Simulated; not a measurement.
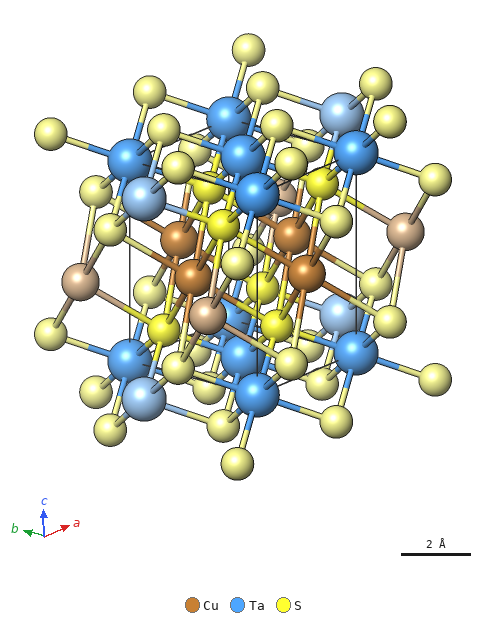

**Figure 1.** The structure as given in the input (ball-and-stick view of the reduced cell, seen at an oblique angle; neighbours outside the cell are drawn fainter). An atom can appear more than once, as a periodic image. Near neighbours in the periodic cell (some may lie outside the picture): Cu has 6 S at 2.92 Å; Ta has 6 S at 2.51 Å; S has 3 Cu at 2.92 Å and 3 Ta at 2.51 Å.

Single-point calculation of TaCuS2 (part 1 of 3)

TaCuS2 (8 atoms in the cell), computed with DFT LDA+U, non-collinear, scalar-relativistic, plane waves, PAW, Ueff = 1 eV on Ta atom 2 d; Ueff = 1 eV on Ta atom 6 d.

The structure was built on a prototype by a generator; it need not be a known phase. It belongs to a series of runs on one base structure; here: canted directions free. Figures and captions count atoms from 1; the log counts them from 0 in places.

Input file:
```yaml
crystal:
  lattice:
    - [1.83799371, 1.06116616, 6.67261853]
    - [-1.83799371, -1.06116616, 13.34523706]
    - [0.0, -4.24466464, 13.34523706]
  atoms:
    - { symbol: Cu, position: [0.5, 0.5, 0.0] }
    - { symbol: Ta, position: [0.0, 0.0, 0.0], spin: 2.0, spin_axis: [0.0, 0.0, 1.0] }
    - { symbol: S, position: [0.2667, 0.2667, 0.0] }
    - { symbol: S, position: [0.7333, 0.7333, 0.0] }
    - { symbol: Cu, position: [0.5, 0.5, 0.5] }
    - { symbol: Ta, position: [0.0, 0.0, 0.5], spin: 2.0, spin_axis: [0.866025, 0.0, -0.5] }
    - { symbol: S, position: [0.2667, 0.2667, 0.5] }
    - { symbol: S, position: [0.7333, 0.7333, 0.5] }
basis:
  ecutwfc: 420
  ecutrho_ratio: 4
kpoints:
  mp_grid: { grid: [6, 6, 6] }
hamiltonian:
  xc: lda
  hubbard:
    sites:
      - { site: 1, l: d, u_eff: 1.0, starting_ns: [{ occupation_matrix: s1 }] }
      - { site: 5, l: d, u_eff: 1.0, starting_ns: [{ occupation_matrix: s5 }] }
    occupation_matrices:
      s1:
        spinor_matrix:
          - [[0.02116, 0.0], [-0.02659, 0.0], [-0.0152, 0.0], [-0.00635, 0.0], [-0.0112, 0.0], [0.0, 0.0], [0.0, 0.0], [0.0, 0.0], [0.0, 0.0], [0.0, 0.0]]
          - [[-0.02659, 0.0], [0.81354, 0.0], [0.02164, 0.0], [-0.01915, 0.0], [0.35016, 0.0], [0.0, 0.0], [0.0, 0.0], [0.0, 0.0], [0.0, 0.0], [0.0, 0.0]]
          - [[-0.0152, 0.0], [0.02164, 0.0], [0.78968, 0.0], [0.37113, 0.0], [-0.01875, 0.0], [0.0, 0.0], [0.0, 0.0], [0.0, 0.0], [0.0, 0.0], [0.0, 0.0]]
          - [[-0.00635, 0.0], [-0.01915, 0.0], [0.37113, 0.0], [0.20006, 0.0], [-0.02212, 0.0], [0.0, 0.0], [0.0, 0.0], [0.0, 0.0], [0.0, 0.0], [0.0, 0.0]]
          - [[-0.0112, 0.0], [0.35016, 0.0], [-0.01875, 0.0], [-0.02212, 0.0], [0.17556, 0.0], [0.0, 0.0], [0.0, 0.0], [0.0, 0.0], [0.0, 0.0], [0.0, 0.0]]
          - [[0.0, 0.0], [0.0, 0.0], [0.0, 0.0], [0.0, 0.0], [0.0, 0.0], [0.02, 0.0], [0.0, 0.0], [0.0, 0.0], [0.0, 0.0], [0.0, 0.0]]
          - [[0.0, 0.0], [0.0, 0.0], [0.0, 0.0], [0.0, 0.0], [0.0, 0.0], [0.0, 0.0], [0.02, 0.0], [0.0, 0.0], [0.0, 0.0], [0.0, 0.0]]
          - [[0.0, 0.0], [0.0, 0.0], [0.0, 0.0], [0.0, 0.0], [0.0, 0.0], [0.0, 0.0], [0.0, 0.0], [0.02, 0.0], [0.0, 0.0], [0.0, 0.0]]
          - [[0.0, 0.0], [0.0, 0.0], [0.0, 0.0], [0.0, 0.0], [0.0, 0.0], [0.0, 0.0], [0.0, 0.0], [0.0, 0.0], [0.02, 0.0], [0.0, 0.0]]
          - [[0.0, 0.0], [0.0, 0.0], [0.0, 0.0], [0.0, 0.0], [0.0, 0.0], [0.0, 0.0], [0.0, 0.0], [0.0, 0.0], [0.0, 0.0], [0.02, 0.0]]
      s5:
        spinor_matrix:
          - [[0.02029, 0.0], [-0.00665, 0.0], [-0.0038, 0.0], [-0.00159, 0.0], [-0.0028, 0.0], [0.0005, 0.0], [-0.01152, 0.0], [-0.00658, 0.0], [-0.00275, 0.0], [-0.00485, 0.0]]
          - [[-0.00665, 0.0], [0.21839, 0.0], [0.00541, 0.0], [-0.00479, 0.0], [0.08754, 0.0], [-0.01152, 0.0], [0.34361, 0.0], [0.00937, 0.0], [-0.00829, 0.0], [0.15163, 0.0]]
          - [[-0.0038, 0.0], [0.00541, 0.0], [0.21242, 0.0], [0.09278, 0.0], [-0.00469, 0.0], [-0.00658, 0.0], [0.00937, 0.0], [0.33328, 0.0], [0.16071, 0.0], [-0.00812, 0.0]]
          - [[-0.00159, 0.0], [-0.00479, 0.0], [0.09278, 0.0], [0.06502, 0.0], [-0.00553, 0.0], [-0.00275, 0.0], [-0.00829, 0.0], [0.16071, 0.0], [0.07797, 0.0], [-0.00958, 0.0]]
          - [[-0.0028, 0.0], [0.08754, 0.0], [-0.00469, 0.0], [-0.00553, 0.0], [0.05889, 0.0], [-0.00485, 0.0], [0.15163, 0.0], [-0.00812, 0.0], [-0.00958, 0.0], [0.06736, 0.0]]
          - [[0.0005, 0.0], [-0.01152, 0.0], [-0.00658, 0.0], [-0.00275, 0.0], [-0.00485, 0.0], [0.02087, 0.0], [-0.01994, 0.0], [-0.0114, 0.0], [-0.00476, 0.0], [-0.0084, 0.0]]
          - [[-0.01152, 0.0], [0.34361, 0.0], [0.00937, 0.0], [-0.00829, 0.0], [0.15163, 0.0], [-0.01994, 0.0], [0.61516, 0.0], [0.01623, 0.0], [-0.01436, 0.0], [0.26262, 0.0]]
          - [[-0.00658, 0.0], [0.00937, 0.0], [0.33328, 0.0], [0.16071, 0.0], [-0.00812, 0.0], [-0.0114, 0.0], [0.01623, 0.0], [0.59726, 0.0], [0.27835, 0.0], [-0.01406, 0.0]]
          - [[-0.00275, 0.0], [-0.00829, 0.0], [0.16071, 0.0], [0.07797, 0.0], [-0.00958, 0.0], [-0.00476, 0.0], [-0.01436, 0.0], [0.27835, 0.0], [0.15505, 0.0], [-0.01659, 0.0]]
          - [[-0.00485, 0.0], [0.15163, 0.0], [-0.00812, 0.0], [-0.00958, 0.0], [0.06736, 0.0], [-0.0084, 0.0], [0.26262, 0.0], [-0.01406, 0.0], [-0.01659, 0.0], [0.13667, 0.0]]
    ns_hold: { iters: 8 }
scf:
  occupations: { method: gaussian, width: 0.05 }
  lower_state_search: "off"
  max_iter: 150
output:
  forces: true
  stress: true
  eigenvalues: true
  populations: true
  hubbard: { sites: [{ site: 1, l: d }, { site: 5, l: d }] }
  write_density: true
  write_potential: true
  elf: true
  volumetric_format: npy
magnetization:
  noncollinear: true
  spin_orbit: false
```

Launched with:
```bash
dft run input.yaml --threads 4 --pin off --max-ram 6144MiB --backend cpu --events-out ev --progress --plain --runs-dir out
```

Log:
```
basis.fft_grid_basis auto: the FFT boxes are laid along the combinations [[1, 0, 0], [-2, 1, 0], [0, -1, 1]] of the cell's own vectors, 7.002, 6.367 and 3.676 Å long. The dense box has 48×45×25 points. Along the cell's own vectors, as sized, it would have 48×96×96, 8.19 times as many. basis.fft_grid_basis: typed keeps the cell's own vectors: state it where this run's energies or levels are differenced outside the engine with another run's, or held beside a run that keeps those vectors. Those combinations have planes normal to reciprocal vector 3, as the cell's own vectors have. Each planar average written beside output.write_density, output.write_potential has a row for each plane of the box: 25. The volumetric files lie along those combinations, not along the cell's own vectors: a cube or XSF file states them, and fields.json those of NumPy files.
Cu: projections on atomic orbitals take those of the free atom [Ne] 3s2 3p6 3d10 4s1, of charge +0.00 (hamiltonian.pseudopotentials.projection_atoms); the dataset's partial waves leave at most 2.0e-6 of an orbital's norm unspanned inside its sphere
Ta: projections on atomic orbitals take those of the free atom [Kr 4d10 4f14] 5s2 5p6 5d3 6s2, of charge +0.00 (hamiltonian.pseudopotentials.projection_atoms); the dataset's partial waves leave at most 6.0e-5 of an orbital's norm unspanned inside its sphere
S: projections on atomic orbitals take those of the free atom [Ne] 3s2 3p4, of charge +0.00 (hamiltonian.pseudopotentials.projection_atoms); the dataset's partial waves leave at most 1.6e-7 of an orbital's norm unspanned inside its sphere
Engine: dft, x86_64-unknown-linux-gnu
Pseudopotentials: kind: paw
Pseudopotential: Cu, paw, valence charge 19, recommended cutoff 420 eV (normal), Cu.paw
Pseudopotential: Ta, paw, valence charge 13, recommended cutoff 420 eV (normal), Ta.paw
Pseudopotential: S, paw, valence charge 6, recommended cutoff 420 eV (normal), S.paw
Functional definition: SPW92
  exchange = slater_x
  correlation = pw_c
Crystal: 8 atoms, lattice volume = 156.173 Å³
Basis set: ecut = 420 eV, 3061 PW (Γ), FFT grids on a1, −2a1+a2, −a2+a3
Bands: 106, of which v1, the nominal top of the filled ones, is band 88 counted from 1 (87 counted from 0)
Symmetry: 2 space group operations
Magnetic group: BNS 2.4 (UNI 4), of the structure as read, at distance tolerance 5.4e-5 Å
k-points: 112 of 216
Non-local potential: Cu, projectors of the file, l = 0: 3, l = 1: 2, l = 2: 3, l = 3: 1
Non-local potential: Ta, projectors of the file, l = 0: 3, l = 1: 2, l = 2: 2, l = 3: 1
Non-local potential: S, projectors of the file, l = 0: 2, l = 1: 2, l = 2: 2
PAW form: soft (Blöchl's): semilocal exchange-correlation on the pseudo side does not see the compensation charge
PAW frozen core: Cu, regenerated for the run's functional, and the local potential with it (the file was generated under x = pbe(κ = 0.804, μ = 0.2195149727645171), c = pbe(β = 0.06672455060314922))
PAW frozen core: Ta, regenerated for the run's functional, and the local potential with it (the file was generated under x = pbe(κ = 0.804, μ = 0.2195149727645171), c = pbe(β = 0.06672455060314922))
PAW frozen core: S, regenerated for the run's functional, and the local potential with it (the file was generated under x = pbe(κ = 0.804, μ = 0.2195149727645171), c = pbe(β = 0.06672455060314922))
PAW one-centre angular grid: Cu, 590 points (default); XC on 64 Gauss nodes
PAW one-centre angular grid: Ta, 590 points (default); XC on 64 Gauss nodes
PAW one-centre angular grid: S, 110 points (default); XC on 64 Gauss nodes
Initial density: superposition of atomic densities (chi_scale 0.1, normalization cell, long waves kept (reshape's long-wave potential 0.12 eV rms))
Starting moments: Σ|m| = 4 μB on 2 of 8 sites
Initial wavefunctions: pseudopotential atomic-orbital guess
Functional: x = slater, c = lda
```

Timing: the run behind this (8 atoms in its input) took 1.8 min on 4 threads of AMD EPYC 9R45 (Zen 5), with a peak memory of 3.2 GiB. The host was shared, so the time is rough. The program was a development build.
